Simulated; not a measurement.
# C3H4ClFO: shift of H9 from C5 to O6, part 4 of 4

Wanted: the energy profile along the shift of H9 from C5 to O6, from relaxed end points and a band of images. SMILES of the start: FC1(Cl)CCO1.

UKS r2SCAN-D4/STO-3G. Earlier steps stand in the parts before.

## 13. What the atoms did

The trajectory, every 15 steps (energies from step 0):

```csv
time (fs),T (K),potential energy change (meV/atom),total energy change (meV/atom),H9–C5 (Å),H9–O6 (Å)
0.0,300,0.0,0.00,1.69,1.06
7.5,517,-22.2,0.31,1.39,1.23
15.0,3593,-341.5,-0.95,1.32,2.44
22.5,1950,-170.6,0.00,1.41,2.79
30.0,1771,-151.9,0.21,1.51,2.55
37.5,3665,-351.6,-3.57,1.12,1.94
45.0,1264,-99.6,0.10,1.58,2.26
52.5,3051,-287.4,-2.87,1.01,2.25
60.0,2485,-226.5,-0.49,1.28,2.55
67.5,2053,-181.4,-0.09,1.46,2.26
75.0,1146,-84.7,2.82,0.89,1.75
82.5,2313,-208.2,-0.02,1.44,2.50
90.0,2283,-206.1,-1.12,1.22,2.48
97.5,2665,-245.6,-1.05,1.05,2.11
100.0,1991,-175.5,-0.65,1.10,1.94
```

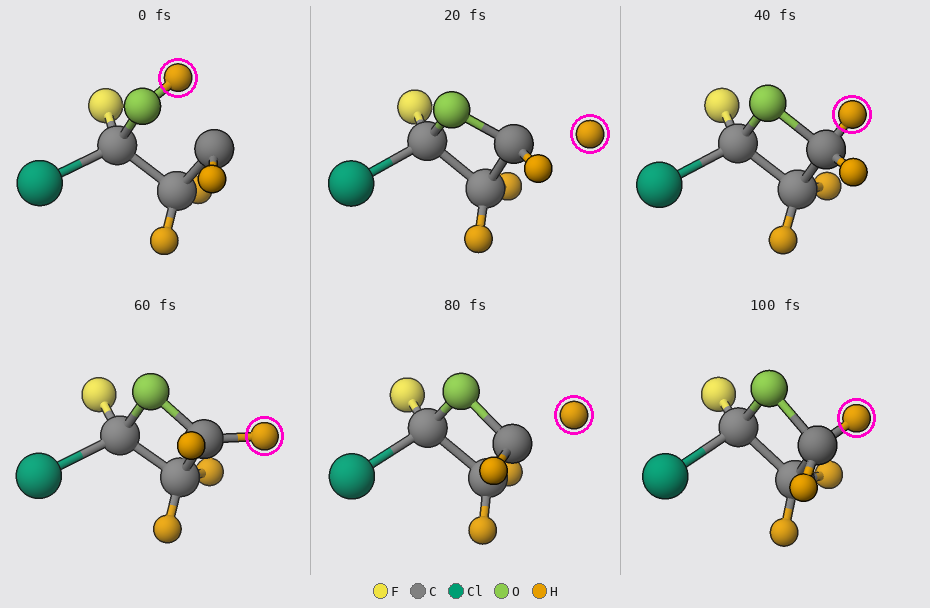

Six frames of the run, seen from a chosen angle. Sticks join atoms within a bonding distance in each frame.

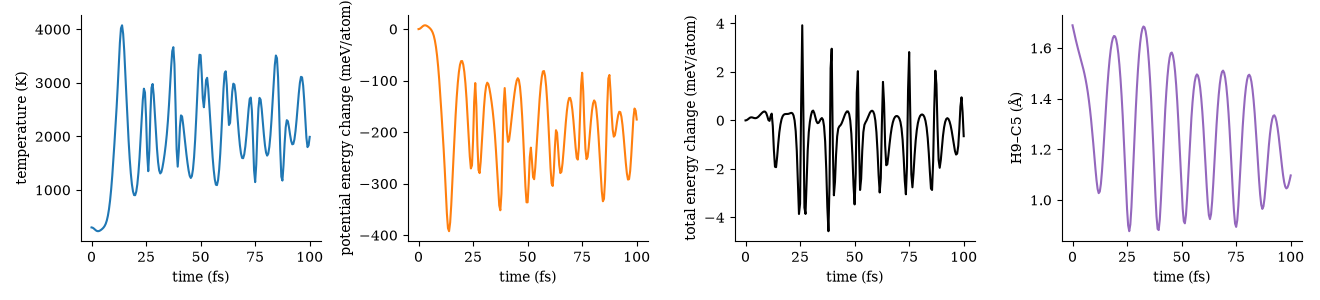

Time series of the run, each on its own scale.

Bonds that form or break, judged by distance (formed within 1.15 times the sum of covalent radii and held on average over 12 fs, broken when stretched by half; pairs already stretched at the start don't count as bonds):

```csv
time (fs),bond,event
11.5,O6–H9,breaks
85.0,C5–H9,forms
```

The last frame stands with the bonds of end A.

## 14. Dynamics from the top

It starts at the highest inner image of the first converged band: 200 steps of 0.5 fs at constant energy, with velocities drawn for 100 K.

File input.yaml:

```yaml
crystal:
  periodic: [false, false, false]
  atoms:
    - { symbol: F, position_ang: [-0.920437, -1.354868, 1.212449] }
    - { symbol: C, position_ang: [0.078012, -0.681836, 0.57423] }
    - { symbol: Cl, position_ang: [1.74768, -1.498472, 0.925453] }
    - { symbol: C, position_ang: [-0.167807, -0.224236, -0.900738] }
    - { symbol: C, position_ang: [-0.287084, 1.306026, -0.446838] }
    - { symbol: O, position_ang: [0.197263, 0.747647, 1.136472] }
    - { symbol: H, position_ang: [0.669386, -0.503385, -1.562293] }
    - { symbol: H, position_ang: [-1.102096, -0.666529, -1.291716] }
    - { symbol: H, position_ang: [-0.819252, 1.052881, 1.136871] }
    - { symbol: H, position_ang: [0.687335, 1.771674, -0.780791] }
magnetization:
  spin_polarized: true
basis:
  gaussian: { orbitals: STO-3G }
hamiltonian:
  xc: r2scan
  dispersion: d4
md:
  timestep: 0.5
  n_steps: 200
  ensemble: nve
  temperature: 100.0
  initial_velocities: maxwell_boltzmann
  seed: 7578
```

Started as:

```sh
$ dft run input.yaml --threads 1 --pin off --max-ram 2048MiB --backend cpu --events-out ev --progress --plain --runs-dir out
```

The program printed, cut to the lines that bear on the results:

```text
Warning: RAYON_NUM_THREADS=1 ignored (pool sized by the plan → 1); use --threads N
[...]
Functional definition: r2SCAN
[...]
567 factors; integrals over basis functions are off by at most 1.3e-5 eV
[...]
mean field -20212.65316277 eV, -742.8013031033 hartree, gradient 6.6e-5 eV, S^2 0.000000; 1 other end points of the search recorded, 0 dependent functions left out
[...]
reference -20212.65316817 eV, -742.8013033018 hartree; 28, 28 occupied and 10, 10 virtual orbitals, 567 factors
[...]
md step    45: t =    22.50 fs  T =  1188.5 K  F+E_penalty+E_count = -20213.83193077 eV  E_kin = 1.228993 eV  conserved = -20212.60293802 eV  (31 SCF iters, 3 dispersion substeps)
[...]
md step    60: t =    30.00 fs  T =  1803.6 K  F+E_penalty+E_count = -20214.46798721 eV  E_kin = 1.865065 eV  conserved = -20212.60292243 eV  (33 SCF iters, 3 dispersion substeps)
md step    61: t =    30.50 fs  T =  1576.7 K  F+E_penalty+E_count = -20214.23310596 eV  E_kin = 1.630396 eV  conserved = -20212.60270957 eV  (33 SCF iters, 3 dispersion substeps)
```

## 15. The output, continued: dynamics from the highest image of the converged band

Output, continued, cut to the lines that bear on the results:

```text
md step    62: t =    31.00 fs  T =  1408.9 K  F+E_penalty+E_count = -20214.05971657 eV  E_kin = 1.456931 eV  conserved = -20212.60278595 eV  (33 SCF iters, 3 dispersion substeps)
[...]
md step    81: t =    40.50 fs  T =  2469.4 K  F+E_penalty+E_count = -20215.18357838 eV  E_kin = 2.553600 eV  conserved = -20212.62997870 eV  (30 SCF iters, 3 dispersion substeps)
[...]
md step   119: t =    59.50 fs  T =  1945.1 K  F+E_penalty+E_count = -20214.61584739 eV  E_kin = 2.011394 eV  conserved = -20212.60445369 eV  (32 SCF iters, 3 dispersion substeps)
[...]
md step   138: t =    69.00 fs  T =  1446.5 K  F+E_penalty+E_count = -20214.09956600 eV  E_kin = 1.495808 eV  conserved = -20212.60375842 eV  (32 SCF iters, 3 dispersion substeps)
md step   139: t =    69.50 fs  T =  1414.5 K  F+E_penalty+E_count = -20214.06581145 eV  E_kin = 1.462727 eV  conserved = -20212.60308455 eV  (32 SCF iters, 3 dispersion substeps)
```

## 16. The log goes on: dynamics from the highest image of the converged band

Output, continued, cut to the lines that bear on the results:

```text
md step   140: t =    70.00 fs  T =  1444.9 K  F+E_penalty+E_count = -20214.09728816 eV  E_kin = 1.494103 eV  conserved = -20212.60318534 eV  (31 SCF iters, 3 dispersion substeps)
[...]
md step   155: t =    77.50 fs  T =  2310.2 K  F+E_penalty+E_count = -20214.99674725 eV  E_kin = 2.388936 eV  conserved = -20212.60781107 eV  (32 SCF iters, 3 dispersion substeps)
[...]
Atom 6 at     0.693070    -0.546987    -1.389815 Å, force    -0.304113     0.002666    -1.021106 eV/Å
Atom 7 at    -1.177046    -0.449462    -1.298412 Å, force     0.581155    -0.326950     0.035582 eV/Å
Atom 8 at    -0.447937     2.201024    -0.847901 Å, force    -4.016996    -1.492925     0.386614 eV/Å
Atom 9 at     0.730953     1.848039    -0.178061 Å, force     3.436411    -1.731549    -1.931568 eV/Å
Dipole moment:    -0.437401     0.361357    -0.505861 e Å
```

Wall time 11 min (1 thread of an x86-64 CPU, shared host); peak memory 0.21 GiB.

## 17. The trajectory

The trajectory, every 15 steps (energies from step 0):

```csv
time (fs),T (K),potential energy change (meV/atom),total energy change (meV/atom),H9–C5 (Å),H9–O6 (Å)
0.0,100,0.0,0.00,1.69,1.06
7.5,22,8.2,0.10,1.69,1.10
15.0,93,0.7,0.03,1.57,1.08
22.5,1188,-112.4,0.14,1.17,1.35
30.0,1804,-176.0,0.14,1.55,2.77
37.5,2139,-213.8,-2.88,0.99,2.39
45.0,1547,-149.7,-0.03,1.61,2.58
52.5,1420,-135.8,0.72,0.95,1.69
60.0,2200,-217.4,-0.20,1.30,2.14
67.5,1780,-174.1,-0.36,1.30,2.68
75.0,2543,-253.6,-0.93,1.08,2.33
82.5,2673,-266.7,-0.64,1.25,1.87
90.0,1631,-158.6,-0.34,1.24,2.07
97.5,2706,-269.8,-0.38,1.14,2.52
100.0,1555,-150.5,-0.13,1.13,2.48
```

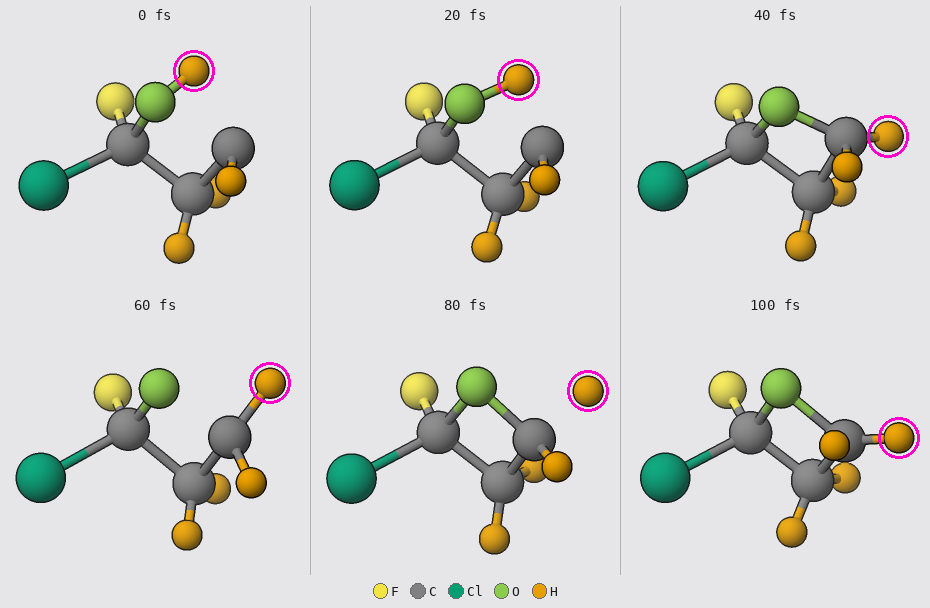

Six frames of the run, seen from a chosen angle. Sticks join atoms within a bonding distance in each frame.

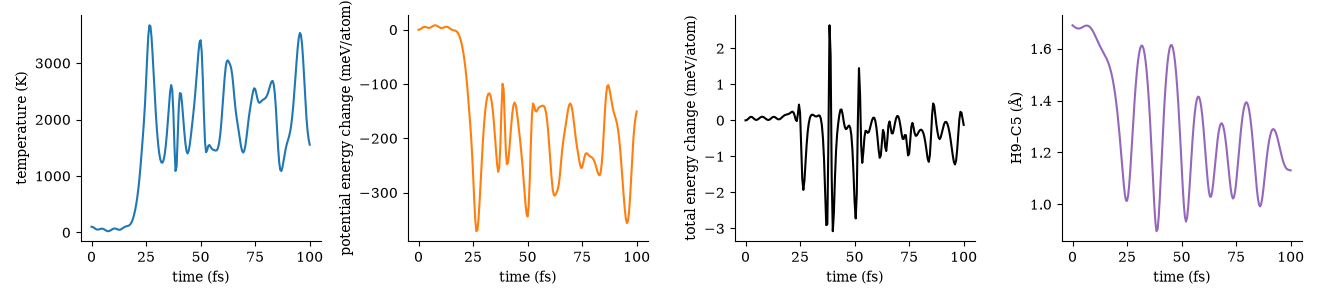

Time series of the run, each on its own scale.

Bonds that form or break, judged by distance (formed within 1.15 times the sum of covalent radii and held on average over 12 fs, broken when stretched by half; pairs already stretched at the start don't count as bonds):

```csv
time (fs),bond,event
24.5,O6–H9,breaks
50.0,C5–H9,forms
```

The last frame stands with the bonds of end A.

## 18. Summary of results

The summary covers parts 1 to 4.

| quantity | value |
| --- | --- |
| end A | 9 moves, 0.926 eV lower |
| end B | 12 moves, 2.679 eV lower |
| first band: barrier forwards | 4.54 eV |
| first band: barrier backwards | 0.26 eV |
| first band: second end relative to first | +4.284 eV |
| first band: highest image | 4 of 0 to 6, climbing |
| first band: band iterations | 11 |
| imaginary modes at the top | 1079i cm⁻¹ |
| second band | top 4.543 eV above image 0, 16 iterations, 2 inner images |
| time, first and second band | 3.2 min and 1.9 min |
| trajectory at 300 K, after 100 fs | with the bonds of end A, at 1991 K |
| trajectory at 100 K, after 100 fs | with the bonds of end A, at 1555 K |

In words: In the first band: along this path the system climbs 4.54 eV from the first end (176 kT at 300 K); with a typical attempt rate of 10^13 per second that is roughly 10^-63 events a second. The second end lies 4.28 eV above the first, so the way back costs 0.26 eV. By distance, end A alone has C5–O6, C5–H9 and end B alone has O6–H9. One imaginary mode, as a first-order saddle point has. The second band's top lies 1 meV above the first's, so the changed settings hardly move the height. These are electronic energies, with no zero-point or thermal terms. Tunnelling, which matters where hydrogen moves, is missing too. Semilocal functionals tend to give barriers that are too low. The basis is very small, so the numbers are rough.
